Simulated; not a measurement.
# Changing one interface of TiC/SiC/NbC, part 6 of 8

The clean TiC/SiC/NbC junction against two with a changed interface. The lower electrode is TiC rock salt(111), the upper one NbC rock salt(111); the barrier is SiC wurtzite(0001) (whole bilayers). In the first transport cell, after relaxation, the nearest pair of electrode and barrier is Ti–C at 2.09 Å, along the normal, at the lower face and C–Si at 1.87 Å, along the normal, at the upper one. Added layers are forced onto the same net, whatever their own spacing. All share a net of side 3.076 Å, which strains the lower electrode by +0.5 %, the upper one by -3.3 % and the barrier by -0.4 %, against typed lattice constants near PBE's. The first steps treat the bulk electrodes alone.

PBE DFT, plane waves, PAW files (the session's first sound run).

So far, transmission at the Fermi level (a spin, zone mean): step 5 (transmission over a wide range of energy, inserted clean, atomic planes in the …) 2.5e-4; step 6 (conductance, inserted clean, atomic planes in the barrier 8) 2.6e-4.

**8. Transmission over a wide range of energy, inserted 2 monolayer of W at the left face, gap between the electrodes 16.04 Å**

This step: PBE DFT, plane waves, PAW files; ballistic transmission by layer matching between semi-infinite leads.

System of this step: TiC/2 monolayer of W/SiC/NbC. The cell holds 40 atoms: 8 Ti, 19 C, 2 W, 4 Si and 7 Nb. Its edges and angles: a = 3.076 Å, b = 3.076 Å, c = 65.799 Å, α = 90.0°, β = 90.0°, γ = 120.0°. Regions: left electrode, 15 atoms (8 Ti and 7 C); barrier, 10 atoms (2 W, 4 C and 4 Si); right electrode, 15 atoms (8 C and 7 Nb). Vacuum lies along c.

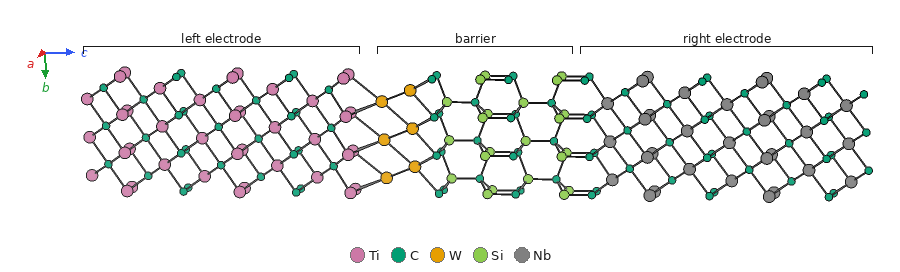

The cell of this step (titanium pink, carbon teal, tungsten orange, silicon green, niobium grey). 1×3×1 cells are drawn. Some periodic images of atoms are drawn too.

A wide window again for the changed junction, to set beside the clean one.

Contents of input.yaml:

```yaml
crystal:
  lattice:
    - [3.076, 0.0, 0.0]
    - [-1.538, 2.663894142, 0.0]
    - [0.0, 0.0, 65.7986815189]
  atoms:
    - { symbol: Ti, position: [0.33333333, 0.66666667, 0.1063851104] }
    - { symbol: C, position: [0.66666667, 0.33333333, 0.1253526103] }
    - { symbol: Ti, position: [0.0, 0.0, 0.1443201101] }
    - { symbol: C, position: [0.33333333, 0.66666667, 0.16328761] }
    - { symbol: Ti, position: [0.66666667, 0.33333333, 0.1822551098] }
    - { symbol: C, position: [0.0, 0.0, 0.2012226097] }
    - { symbol: Ti, position: [0.33333333, 0.66666667, 0.2201901095] }
    - { symbol: C, position: [0.66666667, 0.33333333, 0.2391576094] }
    - { symbol: Ti, position: [0.0, 0.0, 0.2581251092] }
    - { symbol: C, position: [0.33333333, 0.66666667, 0.2770926091] }
    - { symbol: Ti, position: [0.66666667, 0.33333333, 0.2960601089] }
    - { symbol: C, position: [0.0, 0.0, 0.3150276088] }
    - { symbol: Ti, position: [0.33333333, 0.66666667, 0.3339951086] }
    - { symbol: C, position: [0.66666667, 0.33333333, 0.3529626085] }
    - { symbol: Ti, position: [0.0, 0.0, 0.370059068] }
    - { symbol: W, position: [0.33333333, 0.66666667, 0.4040650543] }
    - { symbol: W, position: [0.66666667, 0.33333333, 0.4350613026] }
    - { symbol: C, position: [0.0, 0.0, 0.4593874605] }
    - { symbol: Si, position: [0.33333333, 0.66666667, 0.4697198469] }
    - { symbol: C, position: [0.33333333, 0.66666667, 0.4982530383] }
    - { symbol: Si, position: [0.0, 0.0, 0.5083410617] }
    - { symbol: C, position: [0.0, 0.0, 0.5368389138] }
    - { symbol: Si, position: [0.33333333, 0.66666667, 0.5470393893] }
    - { symbol: C, position: [0.33333333, 0.66666667, 0.5755622992] }
    - { symbol: Si, position: [0.0, 0.0, 0.5857746019] }
    - { symbol: C, position: [0.0, 0.0, 0.6138342821] }
    - { symbol: Nb, position: [0.33333333, 0.66666667, 0.6321477009] }
    - { symbol: C, position: [0.66666667, 0.33333333, 0.6522605616] }
    - { symbol: Nb, position: [0.0, 0.0, 0.6723734222] }
    - { symbol: C, position: [0.33333333, 0.66666667, 0.6924862829] }
    - { symbol: Nb, position: [0.66666667, 0.33333333, 0.7125991436] }
    - { symbol: C, position: [0.0, 0.0, 0.7327120042] }
    - { symbol: Nb, position: [0.33333333, 0.66666667, 0.7528248649] }
    - { symbol: C, position: [0.66666667, 0.33333333, 0.7729377256] }
    - { symbol: Nb, position: [0.0, 0.0, 0.7930505862] }
    - { symbol: C, position: [0.33333333, 0.66666667, 0.8131634469] }
    - { symbol: Nb, position: [0.66666667, 0.33333333, 0.8332763076] }
    - { symbol: C, position: [0.0, 0.0, 0.8533891682] }
    - { symbol: Nb, position: [0.33333333, 0.66666667, 0.8735020289] }
    - { symbol: C, position: [0.66666667, 0.33333333, 0.8936148896] }
kpoints:
  mp_grid: { grid: [12, 12, 1] }
scf:
  occupations: { method: fermi_dirac, width: 0.1 }
  max_iter: 150
hamiltonian:
  xc: pbe
output:
  transmission:
    kmesh: [12, 12]
    e_range: [-2.5, 2.5]
    de: 0.1
    leads: [[6, 8], [32, 34]]
  dos: { projected: true, e_range: [-6, 5], de: 0.05 }
  write_potential: true
  write_density: true
  volumetric_format: npy
  elf: true
```

The run is started by

```console
$ dft run input.yaml --threads 4 --pin off --max-ram 12288MiB --backend cpu --events-out ev --progress --plain --runs-dir out
```

Numbers of over 12 decimals in the logs are rounded to 6 here.

The log of the run:

```text
[...]
Crystal: 40 atoms, lattice volume = 539.164 Å³
Basis set: ecut = 420 eV, 10515 PW (Γ)
Bands: 194, of which v1, the nominal top of the filled ones, is band 154 counted from 1 (153 counted from 0)
Symmetry: 6 space group operations
[...]
k-points: 19 of 144 (time reversal used)
[...]
SCF iter   1: F=—  HF=-79958.074513 eV  |F-HF|=—  |Δ(HF+E_count)|=         —  Δρ=2.44e-2  dr2=4.64e2  ethr=1.77e-3  ⟨swp⟩=7.4  Hψ=17355  notcnv=0  defer=1
[...]
SCF iter  11: F=-79956.612640 eV  HF=-79956.612640 eV  |F-HF|=6.09e-8  |Δ(HF+E_count)|=   7.19e-8  Δρ=2.35e-6  dr2=8.25e-8  ethr=3.26e-11  ⟨swp⟩=14.0  Hψ=14544  notcnv=0
SCF 1 converged in 11 iterations: F = -79956.612640 eV  dr2 = 8.25e-8
[...]
transmission: 126 of 1254 steps passed
transmission: 252 of 1254 steps passed
[...]
transmission: 1254 of 1254 steps passed
[...]
SCF converged after 11 iterations
Free energy (F): -79956.612640 eV
[...]
Internal energy: -79956.104165 eV  (E = F + TS)
E sigma→0 (E₀):  -79956.358403 eV
Entropy (-TS):   -0.508475 eV (-12.712 meV/atom)
Fermi energy:    11.770913 eV
[...]
--- Band table (eV; the first three rows and the last of 19) ---
  k-point 0: bands = [... 150 lower, 11.6739, 11.7222, 11.9771, 11.9771, 12.0255, 12.1327, 12.1963, 12.1963, ... 36 higher]
  k-point 1: bands = [... 150 lower, 11.5531, 11.7092, 11.8851, 11.8962, 11.9386, 11.9898, 12.1113, 12.1754, ... 36 higher]
  k-point 2: bands = [... 150 lower, 11.4397, 11.5128, 11.5206, 11.5598, 11.6377, 11.7736, 11.9537, 12.0207, ... 36 higher]
  k-point 18: bands = [... 150 lower, 11.7104, 11.7960, 12.0842, 12.8610, 12.8618, 12.8670, 13.0876, 13.1102, ... 36 higher]
--- Transmission ---
  basis      : 73 plane waves across, 66 finite elements along
  points     : 19, standing for a mesh of 12 x 12
[...]
crystal 0  : C1Ti1, at the sites [6, 8], period 2.4961 Å, over 17.47 Å; its Hamiltonian steps by up to 11.4 meV
[...]
channels       : 2.708333e-1 a spin
[...]
slowest decay  : 0.0237 /Å at (0.1667, 0.0000)
[...]
channels       : 1.250000e0 a spin
[...]
slowest decay  : 0.3711 /Å at (0.3333, 0.3333)
  junction   : crystal 0 to crystal 1, 17.08 to 49.67 Å
    transmission   : 6.842792e-4 a spin
[...]
```

Elapsed: 3.2 min, on 4 threads of Arm Neoverse V2, shared host; peak memory 3.7 GiB; 12 min of CPU time.

Numbers from this step:

```yaml
free_energy: -79956.6126 eV
fermi_energy: 11.77 eV
transmission_at_the_fermi_level_a_spin_zone_mean: 6.84e-4
channels_of_the_lower_lead: 0.2708
channels_of_the_upper_lead: 1.25
potential_step_in_the_lower_lead: 11.4 meV
potential_step_in_the_upper_lead: 53.9 meV
```

One spin. The transmission, zone mean by energy, zero at the Fermi level:

```
energy (eV)  transmission, zone mean
     -2.500                   0.0579
     -2.200                   0.0739
     -2.000                   0.0358
     -1.900                   0.0530
     -1.500                  0.00345
     -1.400                   0.0359
     -1.000                   0.0326
     -0.500                  0.00204
      0.000                   6.8e-4
      0.500                   4.2e-4
      1.000                  0.00368
      1.500                   0.0172
      2.000                   0.0618
      2.500                   0.0243
```

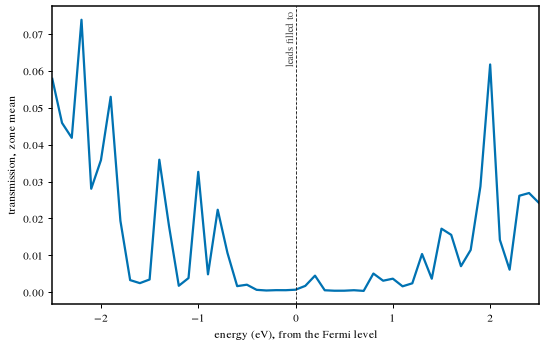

Transmission, zone mean, plotted against energy.

One spin. Table of open channels, zone mean by energy, zero at the Fermi level:

```
energy (eV)  lower lead  upper lead
    -2.5000        1.77       0.583
    -2.3000        2.10       0.583
    -2.0000        1.98       0.417
    -1.8000        1.69       0.285
    -1.5000        1.46       0.493
    -1.3000        1.33       0.556
    -1.0000       0.958       0.688
    -0.8000       0.875       0.938
    -0.5000       0.542       0.931
    -0.3000       0.417       0.972
     0.0000       0.271        1.25
     0.2000       0.542        1.29
     0.5000       0.542        1.39
     0.7000       0.583        1.35
     1.0000       0.938        1.72
     1.2000        1.05        1.76
     1.5000        1.13        1.47
     1.7000        1.37        1.93
     2.0000        1.31        2.03
     2.2000        1.39        1.71
     2.5000        1.72        1.46
```

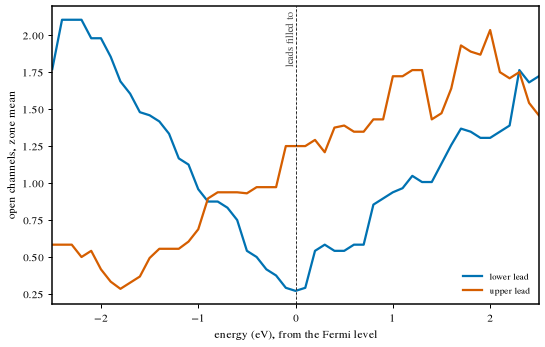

Open channels, zone mean, plotted against energy.

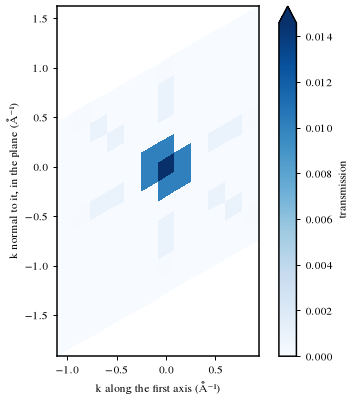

Transmission over k1 and k2. At 0.0000 eV from the Fermi level.

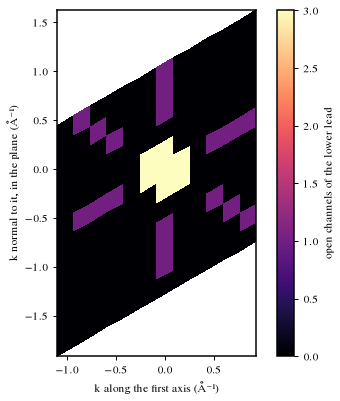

Open channels of the lower lead over k1 and k2. At 0.0000 eV from the Fermi level.

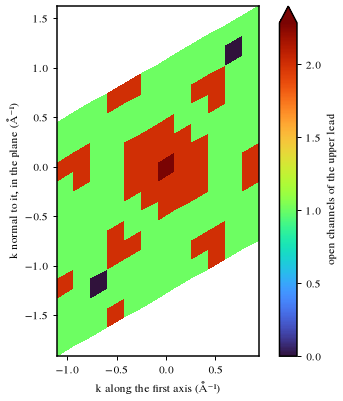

Open channels of the upper lead over k1 and k2. At 0.0000 eV from the Fermi level.

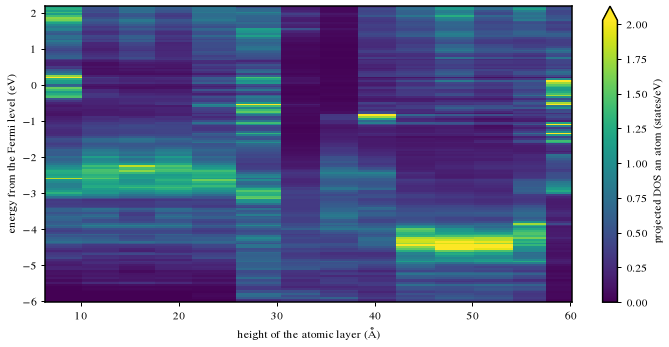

Projected DOS an atom over height of the atomic layer and energy from the Fermi level. Layers: Ti C Ti C Ti C Ti C Ti C Ti C Ti C Ti W W C Si C Si C Si C Si C Nb C Nb C Nb C Nb C Nb C Nb C Nb C; projections on atoms miss part of the total, and the computed bands can run out at the top of the range; a column is the mean of 3 neighbouring layers, the last of those left over.

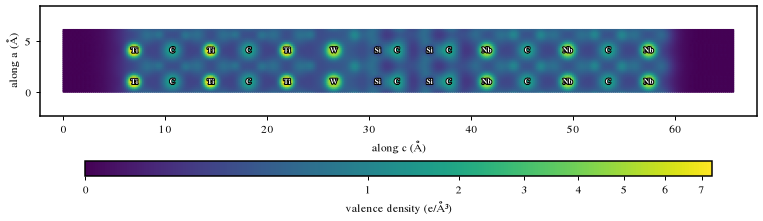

Valence density in the ca plane at fractional y = 0.667, with atoms of Ti and C and W and Si and Nb within 0.2 Å of it. It is the smooth field of the valence electrons, not physical close to the nuclei. The colour scale is stretched toward low values.

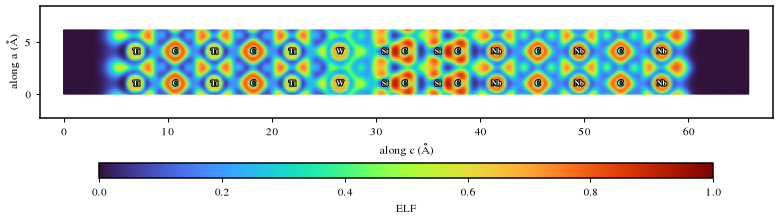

ELF in the ca plane at fractional y = 0.667, with atoms of Ti and C and W and Si and Nb within 0.2 Å of it. It is the smooth field of the valence electrons, not physical close to the nuclei.

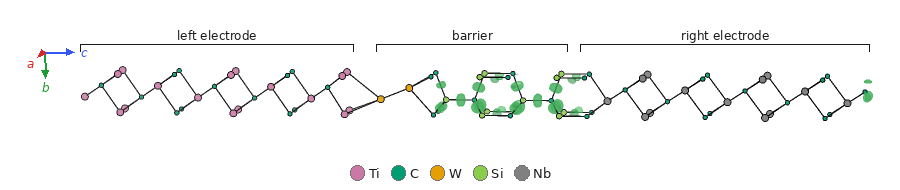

Surface of ELF = 0.85.

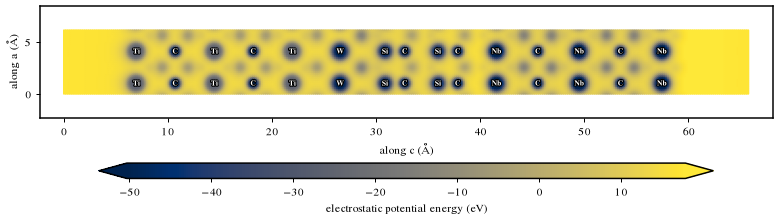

Electrostatic potential energy in the ca plane at fractional y = 0.667, with atoms of Ti and C and W and Si and Nb within 0.2 Å of it. With pseudopotentials it is smooth inside the atoms' cores, unlike the true potential.

At the Fermi level the transmission is 6.8e-4, as a zone mean for one spin on this coarse mesh. In the worse lead the potential repeats within 54 meV, which the program flags as too much for a lead, so G carries that doubt.

**9. Conductance on a fine mesh, inserted 2 monolayer of W at the left face, gap between the electrodes 16.04 Å**

The conductance of the changed junction, on the mesh and energies of the first conductance run.

input.yaml: that of step 8 with these lines changed.

```diff
@@ -55,10 +55,5 @@
   transmission:
-    kmesh: [12, 12]
-    e_range: [-2.5, 2.5]
-    de: 0.1
+    kmesh: [30, 30]
+    e_range: [-0.26, 0.27]
+    de: 0.0375
     leads: [[6, 8], [32, 34]]
-  dos: { projected: true, e_range: [-6, 5], de: 0.05 }
-  write_potential: true
-  write_density: true
-  volumetric_format: npy
-  elf: true
```

The log of the run:

```text
[...]
Crystal: 40 atoms, lattice volume = 539.164 Å³
Basis set: ecut = 420 eV, 10515 PW (Γ)
Bands: 194, of which v1, the nominal top of the filled ones, is band 154 counted from 1 (153 counted from 0)
Symmetry: 6 space group operations
[...]
k-points: 19 of 144 (time reversal used)
[...]
SCF iter   1: F=—  HF=-79958.074513 eV  |F-HF|=—  |Δ(HF+E_count)|=         —  Δρ=2.44e-2  dr2=4.64e2  ethr=1.77e-3  ⟨swp⟩=7.4  Hψ=17355  notcnv=0  defer=1
[...]
SCF iter  11: F=-79956.612640 eV  HF=-79956.612640 eV  |F-HF|=6.09e-8  |Δ(HF+E_count)|=   7.19e-8  Δρ=2.35e-6  dr2=8.25e-8  ethr=3.26e-11  ⟨swp⟩=14.0  Hψ=14544  notcnv=0
SCF 1 converged in 11 iterations: F = -79956.612640 eV  dr2 = 8.25e-8
[...]
transmission: 512 of 5096 steps passed
transmission: 1020 of 5096 steps passed
[...]
transmission: 5096 of 5096 steps passed
SCF converged after 11 iterations
Free energy (F): -79956.612640 eV
[...]
Internal energy: -79956.104165 eV  (E = F + TS)
E sigma→0 (E₀):  -79956.358403 eV
Entropy (-TS):   -0.508475 eV (-12.712 meV/atom)
Fermi energy:    11.770913 eV
[...]
--- Band table (eV; the first three rows and the last of 19) ---
  k-point 0: bands = [... 150 lower, 11.6739, 11.7222, 11.9771, 11.9771, 12.0255, 12.1327, 12.1963, 12.1963, ... 36 higher]
  k-point 1: bands = [... 150 lower, 11.5531, 11.7092, 11.8851, 11.8962, 11.9386, 11.9898, 12.1113, 12.1754, ... 36 higher]
  k-point 2: bands = [... 150 lower, 11.4397, 11.5128, 11.5206, 11.5598, 11.6377, 11.7736, 11.9537, 12.0207, ... 36 higher]
  k-point 18: bands = [... 150 lower, 11.7104, 11.7960, 12.0842, 12.8610, 12.8618, 12.8670, 13.0876, 13.1102, ... 36 higher]
--- Transmission ---
  basis      : 73 plane waves across, 56 finite elements along
  points     : 91, standing for a mesh of 30 x 30
[...]
filled         : 36.4 meV under the level at which it is neutral
    channels       : 3.766667e-1 a spin
[...]
slowest decay  : 0.0229 /Å at (0.1667, 0.0000)
[...]
filled         : 2.9 meV under the level at which it is neutral
    channels       : 1.120000e0 a spin
[...]
slowest decay  : 0.0574 /Å at (0.3667, 0.2667)
  junction   : crystal 0 to crystal 1, 17.08 to 49.67 Å
    transmission   : 8.661230e-4 a spin
[...]
resistance     : 1.1545e0 Ω µm² beyond half of each lead's own
```

Run time: 3.2 min. Hardware: 4 threads; peak memory 3.2 GiB.

This step gave:

```yaml
transmission_at_the_fermi_level_a_spin_zone_mean: 8.66e-4
channels_of_the_lower_lead: 0.3767
channels_of_the_upper_lead: 1.12
ballistic_conductance_of_the_lower_lead: 3.26e14 S/m²
junction_conductance: 8.65e11 S/m²
error_estimates_by_source_in_the_log_s_order: 7.4, 17.4, 17.9, 125.2, 7.7 %
resistance_area_product_beyond_the_leads: 1.155 Ω um²
```

One spin. The transmission, zone mean by energy, zero at the Fermi level:

```
energy (eV)  transmission, zone mean
     -0.260                   6.9e-4
     -0.223                  0.00106
     -0.185                   8.2e-4
     -0.147                   8.0e-4
     -0.110                   8.0e-4
     -0.072                   8.6e-4
     -0.035                   9.1e-4
      0.003                   8.7e-4
      0.040                   9.9e-4
      0.077                   8.1e-4
      0.115                  0.00129
      0.152                  0.00466
      0.190                  0.00816
      0.228                  0.00135
      0.265                  0.00123
```

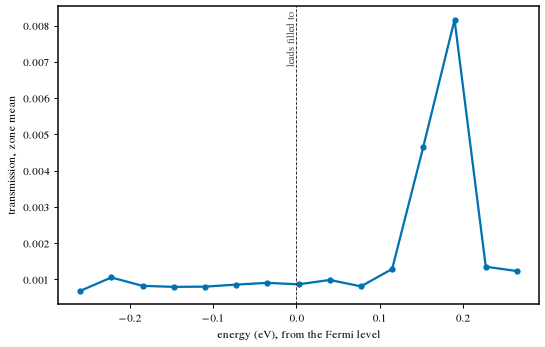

Transmission, zone mean against energy.

One spin. Table of open channels, zone mean by energy, zero at the Fermi level:

```
energy (eV)  lower lead  upper lead
     -0.260        0.34        1.07
     -0.223        0.34        1.10
     -0.185       0.347        1.10
     -0.147       0.333        1.13
     -0.110        0.32        1.14
     -0.072       0.313        1.14
     -0.035       0.317        1.12
      0.003       0.377        1.12
      0.040       0.373        1.19
      0.077        0.36        1.21
      0.115       0.407        1.21
      0.152       0.407        1.23
      0.190        0.42        1.25
      0.228       0.393        1.25
      0.265       0.453        1.28
```

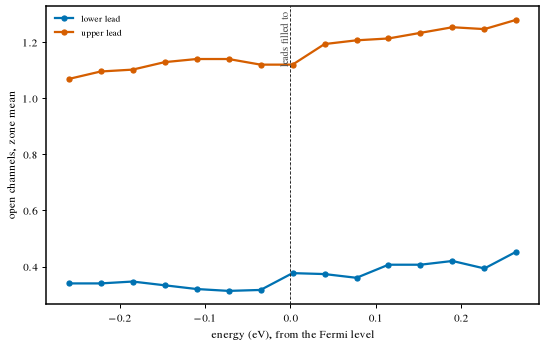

Open channels, zone mean against energy.

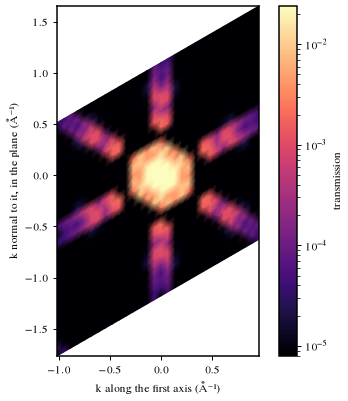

Transmission over k1 and k2. At 0.0025 eV from the Fermi level; zeros and values more than six decades under the largest are shown at that floor.

G = 8.6e11 S/m² (1/G = 1.16 Ω µm²), 3.4 times the clean junction. The largest error estimate is 125 %, from the leads' potential steps. In the worse lead the potential repeats within 54 meV, which the program flags as too much for a lead, so G carries that doubt.

(Part 6 of 8 ends here.)

[Logs are printed without paths, hosts, clocks, repeated set-up lines and the standing remarks that a program may print on its own settings, such as how far it seeks lower states.]

[Hosts, paths, dates, database ids (printed as entryN), source tags and the programs' standing remarks are cut or masked in the printed files.]
